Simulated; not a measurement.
**A defect in a wire: Pt wire along [110], 2 atoms a period, Au in place of one Pt**

Wanted: the relaxed defect and the transmission past it, beside the channels of the perfect wire.

Program: an electronic-structure code. Level of theory: DFT PBE, plane waves, PAW; relaxation of a wire's period, in the first sound run; inputs show where later runs differ. Results are calculated unless marked as measured.

### Step 1. The structure

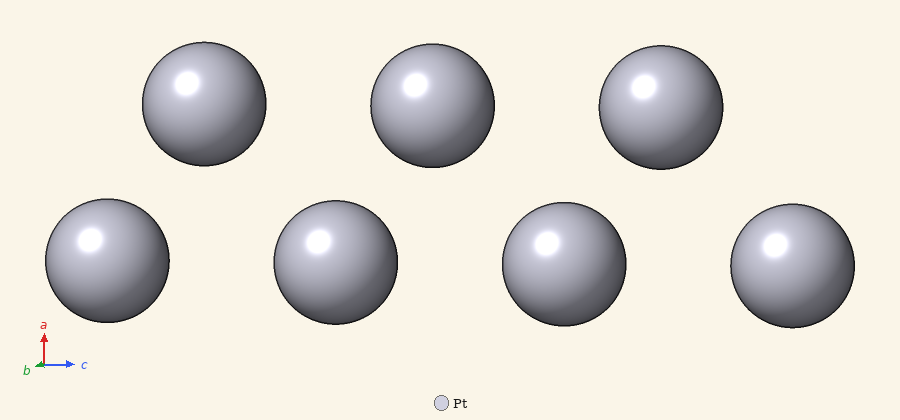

The cell as given, from the side, with the c axis across the page (platinum light grey). 1×1×3 cells are drawn. Some periodic images of atoms are drawn too.

The cell holds 2 atoms: 2 Pt. Its edges and angles: a = 8.785 Å, b = 8.204 Å, c = 2.807 Å, α = 90.0°, β = 90.0°, γ = 90.0°. Vacuum lies along a and b. The structure's axis is c.

### Step 2. Relaxation of atoms and period

Band widths follow the bond lengths, so the wire is relaxed first. The atoms and the third cell vector are free; the box across stays fixed as vacuum. Moments are seeded so that a magnetic state can form if it lies lower. A Fermi-Dirac smearing is set since the result may be a metal. The pressure printed is a third of the stress's trace over the whole box, vacuum included; only the stress along the axis is relaxed.

Input file input.yaml:

```yaml
crystal:
  lattice:
    - [8.785, 0.0, 0.0]
    - [0.0, 8.204, 0.0]
    - [0.0, 0.0, 2.8072139213]
  atoms:
    - { symbol: Pt, position: [0.387023335, 0.414431984, 0.0], spin: 0.48 }
    - { symbol: Pt, position: [0.612976665, 0.585520107, 0.5], spin: 0.48 }
magnetization:
  spin_polarized: true
kpoints:
  mp_grid: { grid: [1, 1, 29] }
scf:
  occupations: { method: fermi_dirac, width: 0.05 }
hamiltonian:
  xc: pbe
relax:
  cell: { fix: [a, b, alpha, beta, gamma] }
  max_steps: 60
```

Launch:

```sh
> dft run input.yaml --threads 4 --pin off --max-ram 16384MiB --backend cpu --events-out ev --progress --plain --runs-dir out
```

Numbers of over 12 decimals in the logs are rounded to 6 here.

The log of the run:

```text
Engine: dft, aarch64-unknown-linux-gnu
Pseudopotentials: kind: paw
Pseudopotential: Pt, paw, valence charge 18, recommended cutoff 420 eV (normal), Pt.paw
Functional definition: PBE
  parameter kappa = 0.804
  parameter beta = 0.066725
  exchange = pbe_x(kappa = kappa, mu = beta*pi^2/3)
  correlation = pbe_c(beta = beta)
Crystal: 2 atoms, lattice volume = 202.322 Å³
Basis set: ecut = 420 eV, 3991 PW (Γ), exchange–correlation on 120×120×40 points (8 copies of the dense FFT grid, shifted against one another)
Bands: 23, of which v1, the nominal top of the filled ones, is band 18 counted from 1 (17 counted from 0)
Symmetry: 4 space group operations
Space group: P21/m (ITA 11), of the structure as read, at distance tolerance 5.9e-5 Å
Magnetic group: BNS 11.50 (UNI 57), of the structure as read, at distance tolerance 5.9e-5 Å
k-points: 15 of 29
Non-local potential: Pt, projectors of the file, l = 0: 3, l = 1: 2, l = 2: 2, l = 3: 1
PAW form: soft (Blöchl's): semilocal exchange-correlation on the pseudo side does not see the compensation charge
PAW one-centre angular grid: Pt, 590 points (default); XC on 64 Gauss nodes
Initial density: superposition of atomic densities (neutral atoms: chi_scale 0, normalization atom)
Starting moments: Σ|m| = 0.96 μB on 2 of 2 sites
Initial wavefunctions: pseudopotential atomic-orbital guess
Functional: x = pbe(κ = 0.804, μ = 0.219515), c = pbe(β = 0.066725)
SCF iter   1: F=—  HF=-25041.432343 eV  |F-HF|=—  |Δ(HF+E_count)|=         —  Δρ=1.36e-2 (↑1.23e-2 ↓1.36e-2)  dr2=1.54e0  dr2_m=1.67e-2  M=0.884 μB ∫|m|=0.889 μB  β_m=0.30  ethr=3.10e-3  ⟨swp⟩=6.0  Hψ=3059  notcnv=0
Mixer restart at iter 1: flushing history
preconditioner: auto → LDOS  [metal: Δε(μ)=0.011 eV  Ē_g=5.300 eV  σ=0.050 eV  W_gap=0.05  n_scr=20 (ndim 8)  ℏωp=11.7 eV  f_vac=0.661  D(μ)=7.20/eV (n_scr^D=54)]
spin=Collinear: LDOS preconditioning applied to the charge; magnetization (m = ρ↑ − ρ↓) channel mixes plain (no charge-response kernel on spin).
SCF iter   2: F=—  HF=-25041.279066 eV  |F-HF|=—  |Δ(HF+E_count)|=   1.53e-1  Δρ=8.03e-3 (↑7.20e-3 ↓8.03e-3)  dr2=3.94e-1  dr2_m=1.20e-2  M=0.880 μB ∫|m|=0.885 μB  β_m=0.45  ethr=3.10e-3  ⟨swp⟩=2.8  Hψ=1345  notcnv=0  defer=6
SCF iter   3: F=—  HF=-25041.353344 eV  |F-HF|=—  |Δ(HF+E_count)|=   7.43e-2  Δρ=2.90e-3 (↑2.21e-3 ↓2.90e-3)  dr2=2.11e-2  dr2_m=3.68e-3  M=0.884 μB ∫|m|=0.892 μB  β_m=0.60  ethr=1.10e-3  ⟨swp⟩=2.0  Hψ=1123  notcnv=0  defer=6
SCF iter   4: F=—  HF=-25041.383720 eV  |F-HF|=—  |Δ(HF+E_count)|=         —  Δρ=9.75e-4 (↑6.48e-4 ↓9.75e-4)  dr2=1.80e-3  dr2_m=6.57e-4  M=0.893 μB ∫|m|=0.904 μB  β_m=0.60  ethr=5.87e-5  ⟨swp⟩=2.5  Hψ=1336  notcnv=0  defer=6
Mixer restart at iter 4: flushing history
SCF iter   5: F=—  HF=-25041.386132 eV  |F-HF|=—  |Δ(HF+E_count)|=   2.41e-3  Δρ=5.92e-4 (↑3.64e-4 ↓5.92e-4)  dr2=6.65e-4  dr2_m=2.72e-4  M=0.898 μB ∫|m|=0.909 μB  β_m=0.80  ethr=5.01e-6  ⟨swp⟩=2.8  Hψ=1174  notcnv=0  defer=6
SCF iter   6: F=—  HF=-25041.387113 eV  |F-HF|=—  |Δ(HF+E_count)|=   9.80e-4  Δρ=1.72e-4 (↑1.48e-4 ↓1.72e-4)  dr2=1.91e-4  dr2_m=2.12e-5  M=0.905 μB ∫|m|=0.917 μB  β_m=0.72  ethr=1.85e-6  ⟨swp⟩=2.0  Hψ=1145  notcnv=0  defer=6
SCF iter   7: F=—  HF=-25041.387093 eV  |F-HF|=—  |Δ(HF+E_count)|=   1.97e-5  Δρ=5.43e-5 (↑5.43e-5 ↓4.67e-5)  dr2=7.43e-6  dr2_m=3.24e-6  M=0.908 μB ∫|m|=0.919 μB  β_m=0.75  ethr=5.30e-7  ⟨swp⟩=2.0  Hψ=997  notcnv=0  defer=6
SCF iter   8: F=—  HF=-25041.387058 eV  |F-HF|=—  |Δ(HF+E_count)|=   3.45e-5  Δρ=2.75e-5 (↑2.75e-5 ↓2.04e-5)  dr2=1.14e-6  dr2_m=8.43e-7  M=0.909 μB ∫|m|=0.921 μB  β_m=0.85  ethr=2.06e-8  ⟨swp⟩=2.1  Hψ=1108  notcnv=0  defer=6
SCF iter   9: F=—  HF=-25041.387059 eV  |F-HF|=—  |Δ(HF+E_count)|=   8.28e-7  Δρ=8.47e-6 (↑6.10e-6 ↓8.47e-6)  dr2=5.49e-8  dr2_m=9.04e-8  M=0.911 μB ∫|m|=0.922 μB  β_m=0.93  ethr=3.16e-9  ⟨swp⟩=2.2  Hψ=1175  notcnv=0  defer=6
SCF iter  10: F=—  HF=-25041.387059 eV  |F-HF|=—  |Δ(HF+E_count)|=   3.21e-8  Δρ=2.32e-6 (↑1.67e-6 ↓2.32e-6)  dr2=9.60e-9  dr2_m=3.22e-9  M=0.911 μB ∫|m|=0.922 μB  β_m=0.85  ethr=1.52e-10  ⟨swp⟩=2.0  Hψ=1208  notcnv=0  defer=6
SCF iter  11: F=—  HF=-25041.387059 eV  |F-HF|=—  |Δ(HF+E_count)|=   1.04e-9  Δρ=8.78e-7 (↑3.88e-7 ↓8.78e-7)  dr2=6.55e-10  dr2_m=5.25e-10  M=0.911 μB ∫|m|=0.922 μB  β_m=0.92  ethr=2.67e-11  ⟨swp⟩=1.9  Hψ=2047  notcnv=0
SCF iter  12: F=-25041.387059 eV  HF=-25041.387059 eV  |F-HF|=1.49e-10  |Δ(HF+E_count)|=  8.37e-10  Δρ=2.56e-7 (↑1.76e-7 ↓2.56e-7)  dr2=3.34e-10  dr2_m=2.88e-11  M=0.911 μB ∫|m|=0.922 μB  ethr=1.82e-12  ⟨swp⟩=3.0  Hψ=1586  notcnv=0
SCF 1 converged in 12 iterations: F = -25041.387059 eV  dr2 = 3.34e-10
  greatest PAW one-centre occupation: 1.000 electrons in one spin orbital (limit 2), on the Pt atom at site 1 (counted from 0), in its partial waves of l = 0
relax step   1: F+E_penalty+E_count = -25041.38705932 eV  Δ(F+E_penalty+E_count) = +0.000e0 eV  max|allowed force component| = 1.525e0 eV/Å  Δτ_max = 0.0000 Å  P = -3.738 GPa  Ω = 202.322 Å³  fix = [a, b, alpha, beta, gamma]  reactions: a -2.483, b -1.267 GPa; gamma +1.681 GPa/rad  (12 SCF iters, dr2 threshold 1.00e-7 eV, accepted)
Crystal: 2 atoms, lattice volume = 192.279 Å³
Basis set: ecut = 420 eV, 3771 PW (Γ), exchange–correlation on 120×120×40 points (8 copies of the dense FFT grid, shifted against one another)
Initial density: handed on by an earlier stage of this run
Starting moments: Σ|m| = 0.96 μB on 2 of 2 sites; this step starts from the density that it was given
Initial wavefunctions: those handed on with the density
iter 1 solved again at ethr=4.47e-4 eV; its pass at ethr=3.10e-3 eV (dr2=1.61e-1 eV) is discarded
SCF iter   1: F=—  HF=-25041.932614 eV  |F-HF|=—  |Δ(HF+E_count)|=         —  Δρ=8.66e-3 (↑8.56e-3 ↓8.66e-3)  dr2=1.64e-1  dr2_m=6.28e-2  M=0.546 μB ∫|m|=0.562 μB  β_m=0.30  ethr=4.47e-4  ⟨swp⟩=1.0  Hψ=4016  notcnv=0
preconditioner: auto → LDOS  [metal: Δε(μ)=0.032 eV  Ē_g=6.205 eV  σ=0.050 eV  W_gap=0.16  n_scr=20 (ndim 8)  ℏωp=12.0 eV  f_vac=0.687  D(μ)=5.86/eV (n_scr^D=32)]
spin=Collinear: LDOS preconditioning applied to the charge; magnetization (m = ρ↑ − ρ↓) channel mixes plain (no charge-response kernel on spin).
SCF iter   2: F=—  HF=-25041.905131 eV  |F-HF|=—  |Δ(HF+E_count)|=   2.75e-2  Δρ=5.86e-3 (↑5.60e-3 ↓5.86e-3)  dr2=5.72e-2  dr2_m=3.14e-2  M=0.561 μB ∫|m|=0.577 μB  β_m=0.54  ethr=4.47e-4  ⟨swp⟩=2.0  Hψ=817  notcnv=0
SCF iter   3: F=—  HF=-25041.902977 eV  |F-HF|=—  |Δ(HF+E_count)|=   2.15e-3  Δρ=1.26e-3 (↑1.04e-3 ↓1.26e-3)  dr2=1.51e-3  dr2_m=1.78e-3  M=0.579 μB ∫|m|=0.596 μB  β_m=0.63  ethr=1.59e-4  ⟨swp⟩=2.1  Hψ=1140  notcnv=0
[...]
relax step   4: F+E_penalty+E_count = -25042.19964634 eV  Δ(F+E_penalty+E_count) = -3.457e-2 eV  max|allowed force component| = 3.394e-1 eV/Å  Δτ_max = 0.0419 Å  P = +0.114 GPa  Ω = 176.041 Å³  energy of the carried Pulay correction = +1.856e-3 eV  fix = [a, b, alpha, beta, gamma]  reactions: a -0.634, b -0.339 GPa; gamma +0.426 GPa/rad  (10 SCF iters, dr2 threshold 2.00e-7 eV, accepted)
[...]
relax step   5: F+E_penalty+E_count = -25042.22343967 eV  Δ(F+E_penalty+E_count) = -2.379e-2 eV  max|allowed force component| = 1.459e-1 eV/Å  Δτ_max = 0.0432 Å  P = +0.191 GPa  Ω = 178.652 Å³  energy of the carried Pulay correction = +1.660e-3 eV  fix = [a, b, alpha, beta, gamma]  reactions: a +0.208, b +0.082 GPa; gamma -0.177 GPa/rad  (10 SCF iters, dr2 threshold 2.00e-7 eV, accepted)
[...]
relax step   6: F+E_penalty+E_count = -25042.22502468 eV  Δ(F+E_penalty+E_count) = -1.585e-3 eV  max|allowed force component| = 8.672e-3 eV/Å  Δτ_max = 0.0091 Å  P = -0.039 GPa  Ω = 178.778 Å³  energy of the carried Pulay correction = +1.651e-3 eV  fix = [a, b, alpha, beta, gamma]  reactions: a -0.054, b -0.049 GPa; gamma +0.008 GPa/rad  (9 SCF iters, dr2 threshold 2.00e-7 eV, accepted)
Basis set: ecut = 420 eV, 3515 PW (Γ), exchange–correlation on 120×120×36 points (8 copies of the dense FFT grid, shifted against one another)
Initial wavefunctions: pseudopotential atomic-orbital guess (no wavefunctions were taken with the density)
iter 1 solved again at ethr=5.41e-7 eV; its pass at ethr=3.10e-3 eV (dr2=1.95e-4 eV) is discarded
SCF iter   1: F=—  HF=-25042.221892 eV  |F-HF|=—  |Δ(HF+E_count)|=         —  Δρ=1.24e-4 (↑1.24e-4 ↓1.24e-4)  dr2=2.55e-5  dr2_m=3.57e-11  M=0.000 μB ∫|m|=0.000 μB  β_m=0.65  ethr=5.41e-7  ⟨swp⟩=3.1  Hψ=4932  notcnv=0
preconditioner: auto → LDOS  [metal: Δε(μ)=0.042 eV  Ē_g=6.448 eV  σ=0.050 eV  W_gap=0.21  n_scr=10 (ndim 8)  ℏωp=12.4 eV  f_vac=0.671  D(μ)=4.16/eV (n_scr^D=20)]
spin=Collinear: LDOS preconditioning applied to the charge; magnetization (m = ρ↑ − ρ↓) channel mixes plain (no charge-response kernel on spin).
SCF iter   2: F=—  HF=-25042.221900 eV  |F-HF|=—  |Δ(HF+E_count)|=   7.36e-6  Δρ=4.00e-5 (↑4.00e-5 ↓4.00e-5)  dr2=1.91e-6  dr2_m=2.70e-11  M=0.000 μB ∫|m|=0.000 μB  β_m=0.53  ethr=7.07e-8  ⟨swp⟩=2.9  Hψ=1252  notcnv=0
SCF iter   3: F=—  HF=-25042.221902 eV  |F-HF|=—  |Δ(HF+E_count)|=   2.79e-6  Δρ=1.73e-5 (↑1.72e-5 ↓1.73e-5)  dr2=4.44e-7  dr2_m=1.66e-11  M=0.000 μB ∫|m|=0.000 μB  β_m=0.61  ethr=5.32e-9  ⟨swp⟩=2.0  Hψ=990  notcnv=0
SCF iter   4: F=—  HF=-25042.221903 eV  |F-HF|=—  |Δ(HF+E_count)|=   7.08e-7  Δρ=3.74e-6 (↑3.66e-6 ↓3.74e-6)  dr2=5.53e-8  dr2_m=8.19e-12  M=0.000 μB ∫|m|=0.000 μB  β_m=0.63  ethr=1.23e-9  ⟨swp⟩=2.2  Hψ=1010  notcnv=0
SCF iter   5: F=—  HF=-25042.221903 eV  |F-HF|=—  |Δ(HF+E_count)|=   3.76e-8  Δρ=1.68e-6 (↑1.62e-6 ↓1.68e-6)  dr2=1.84e-8  dr2_m=4.56e-12  M=0.000 μB ∫|m|=0.000 μB  β_m=0.71  ethr=1.53e-10  ⟨swp⟩=2.0  Hψ=990  notcnv=0
SCF iter   6: F=—  HF=-25042.221903 eV  |F-HF|=—  |Δ(HF+E_count)|=   1.50e-8  Δρ=3.02e-7 (↑2.63e-7 ↓3.02e-7)  dr2=9.14e-10  dr2_m=1.33e-12  M=0.000 μB ∫|m|=0.000 μB  β_m=0.82  ethr=5.12e-11  ⟨swp⟩=2.3  Hψ=952  notcnv=0
SCF iter   7: F=—  HF=-25042.221903 eV  |F-HF|=—  |Δ(HF+E_count)|=   2.84e-8  Δρ=7.67e-8 (↑7.67e-8 ↓6.73e-8)  dr2=2.98e-11  dr2_m=7.52e-13  M=0.000 μB ∫|m|=0.000 μB  β_m=0.89  ethr=2.54e-12  ⟨swp⟩=2.0  Hψ=1006  notcnv=0
SCF iter   8: F=—  HF=-25042.221903 eV  |F-HF|=—  |Δ(HF+E_count)|=  5.09e-11  Δρ=2.48e-8 (↑2.48e-8 ↓1.54e-8)  dr2=2.30e-12  dr2_m=2.49e-13  M=0.000 μB ∫|m|=0.000 μB  β_m=0.94  ethr=1.00e-12  ⟨swp⟩=1.0  Hψ=690  notcnv=0
SCF iter   9: F=-25042.221903 eV  HF=-25042.221903 eV  |F-HF|=3.64e-12  |Δ(HF+E_count)|=  7.28e-12  Δρ=8.39e-9 (↑5.97e-9 ↓8.39e-9)  dr2=1.49e-13  dr2_m=4.08e-14  M=0.000 μB ∫|m|=0.000 μB  ethr=1.00e-12  ⟨swp⟩=4.0  Hψ=2641  notcnv=0
the starting moments were not kept: the SCF closed with an absolute magnetisation of 1.6e-6 μB, where they sum to 0.96 μB in size (2 sites). That is at most 0.1 of that sum. Measured as dr2_m measures the in/out step, that magnetisation stands 4.3e-13 eV from none, at or under the dr2_threshold of 2.0e-11 eV: it is no larger than a step whose dr2_m would equal this threshold.
SCF 7 converged in 9 iterations: F = -25042.221903 eV  dr2 = 1.49e-13
relax step   7: F+E_penalty+E_count = -25042.22190321 eV  Δ(F+E_penalty+E_count) = +3.121e-3 eV  max|allowed force component| = 8.094e-3 eV/Å  Δτ_max = 0.0000 Å  P = -0.036 GPa  Ω = 178.778 Å³  fix = [a, b, alpha, beta, gamma]  reactions: a -0.053, b -0.049 GPa; gamma +0.005 GPa/rad  stress off target by 5.38e-3 GPa on what of the cell is left free  SCF on the basis re-selected at this cell (its energy is not comparable with the rows above)  (9 SCF iters)
basis re-selected at this cell: Δ(F+E_penalty+E_count) = +3.121e-3 eV, ΔP = +0.003 GPa vs the last step (what re-selecting the basis moved, of the pressure what is left beyond the Pulay correction that the steps carried, after the strain that the cell walked since its last selection, with what the two solves' SCF thresholds leave and, on support functions, any second-order correction that the steps lacked; it is no measure of the basis error at this ecutwfc). The dense FFT grid was sized anew with the basis: this SCF ran on 60×60×18 points, the steps before it on 60×60×20, so part of this shift can come from that change (see relax.cell in the input reference). [rest of the remark cut]
SCF converged after 9 iterations
Magnetization: 0.0000 μB (18.0000 up, 18.0000 down)
Absolute magnetization: 0.0000 μB (∫|ρ↑−ρ↓|, with the PAW one-centre terms)
Spin contamination: 0.0000 ħ² per cell (⟨S²⟩ above its minimum at these occupations)
Per-site moments (μB) at R_I (Å): [(5.195809205096177e-7, 1.023225), (5.195809201802495e-7, 1.023225)]
Free energy (F): -25042.221903 eV
Harris-Foulkes:  -25042.221903 eV  (|F-HF|=3.64e-12)
Internal energy: -25042.188136 eV  (E = F + TS)
E sigma→0 (E₀):  -25042.205020 eV
Entropy (-TS):   -0.033767 eV (-16.884 meV/atom)
Fermi energy:    -0.956339 eV
--- Per-component energies (eV) ---
  E_band       = -1087.874506
  E_kinetic    = 1274.020857
  E_local      = -12228.861618  (includes V_loc(G=0)·N_el)
  E_nonlocal   = 402.790665
  E_hartree    = 5322.290780
  E_xc         = -519.400260
  E_vxc        = -599.568830  (∫ρ·V_xc dr)
  E_paw        = -18909.870961  (= ΣΔE_a)
  E_vpaw       = -580.837516  (= ΣTr[D̂ρ^β])
  E_aug_tail   = 0.000393  (compensation charges beyond the density's cutoff)
  E_ewald      = -383.157991
  E_smearing   = -0.033767  (= −TS)
  E_closure    = -0.000000  (closes the sum)
  Σ components = -25042.221903   (vs F -25042.221903, Δ=0.00e0)
--- Forces (eV/Å), atoms counted from 1 ---
  atom   1  Pt     0.00809426     0.00680973    -0.00000000
  atom   2  Pt    -0.00809426    -0.00680973     0.00000000
  max |Σ_I F_I| component: 1.73e-18 eV/Å
--- Stress (GPa, compression-positive) ---
       -0.052715      -0.004615       0.000000
       -0.004615      -0.048926       0.000000
        0.000000       0.000000      -0.005384
  P = ⅓ Tr σ = -0.0357 GPa (-0.357 kbar)
--- Relaxed structure (6 steps of the walk, 6 accepted, 1 SCFs on fresh bases) ---
  F+E_penalty+E_count = -25042.22190321 eV   max|allowed force component| = 8.094e-3 eV/Å   (the final SCF, on the basis selected at the relaxed cell)
  cell:  # Å, volume = 178.7782 Å³
    - [8.785, 0, 0]
    - [0, 8.204, 0]
    - [0, 0, 2.480545]
  atoms:
    - { symbol: Pt, position: [0.391533, 0.418349, 1.2709043744936113e-18] }
    - { symbol: Pt, position: [0.608467, 0.581603, 0.500000] }
```

Wall time 27 s (4 threads of Arm Neoverse V1, shared host); peak memory 0.49 GiB.

The steps of the relaxation:

| step | energy less that of the first step (eV) | largest force component (eV/Å) | pressure (GPa) | volume (Å³) |
| --- | --- | --- | --- | --- |
| 1 | 0.0000 | 1.5248 | -3.74 | 202.32 |
| 2 | -0.5181 | 1.6076 | 0.90 | 192.28 |
| 3 | -0.7780 | 0.2523 | -1.25 | 184.79 |
| 4 | -0.8126 | 0.3394 | 0.11 | 176.04 |
| 5 | -0.8364 | 0.1459 | 0.19 | 178.65 |
| 6 | -0.8380 | 0.0087 | -0.04 | 178.78 |
| 7* | -0.8348 | 0.0081 | -0.04 | 178.78 |

Relaxation steps marked * repeat the geometry before them on a plane-wave basis chosen anew for their cell, so energy and pressure can jump there.

The run keeps the 4 symmetry operations that it works with, so distortions that break them were not tested.

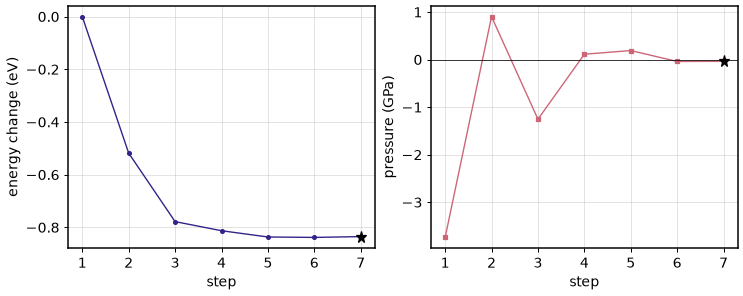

Energy and pressure along the relaxation. Stars mark steps on a basis chosen anew.

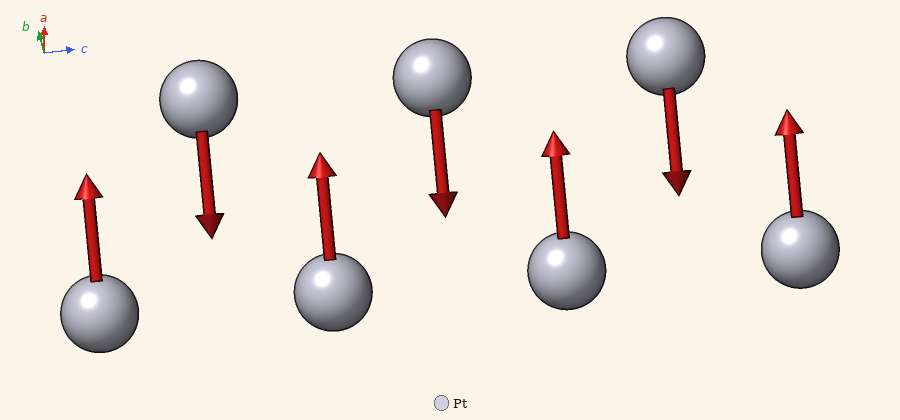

Displacements in the relaxation, exaggerated, measured against the changing cell; the longest in the cell stands for 0.05 Å. 1×1×3 cells are drawn. Some periodic images of atoms are drawn too.

| cell as run | before | after | change |
| --- | --- | --- | --- |
| c (Å) | 2.807 | 2.481 | -11.6 % |

The atoms that moved most (Å, along periodic axes as changes of fractional coordinates times the final cell, across vacuum about the mean position):

| atom | dx | dy | dz | length |
| --- | --- | --- | --- | --- |
| Pt1 | 0.040 | 0.032 | 0.000 | 0.051 |
| Pt2 | -0.040 | -0.032 | 0.000 | 0.051 |

The relaxed structure:

```
Pt
1.0
     8.78500    0.00000    0.00000
     0.00000    8.20400    0.00000
     0.00000    0.00000    2.48055
Pt
2
Direct
  0.39153 0.41835 0.00000
  0.60847 0.58160 0.50000
```

Numbers from this step:

* energy at zero smearing: -25042.2050 eV
* cell length along the wire: 2.481 Å

The cell's length comes to 2.481 Å with no moment.

[end of part 1 of 4]

[Logs are printed without paths, hosts, clocks, repeated set-up lines and the standing remarks that a program may print on its own settings, such as how far it seeks lower states.]

[Hosts, paths, dates, database ids (printed as entryN), source tags and the programs' standing remarks are cut or masked in the printed files.]
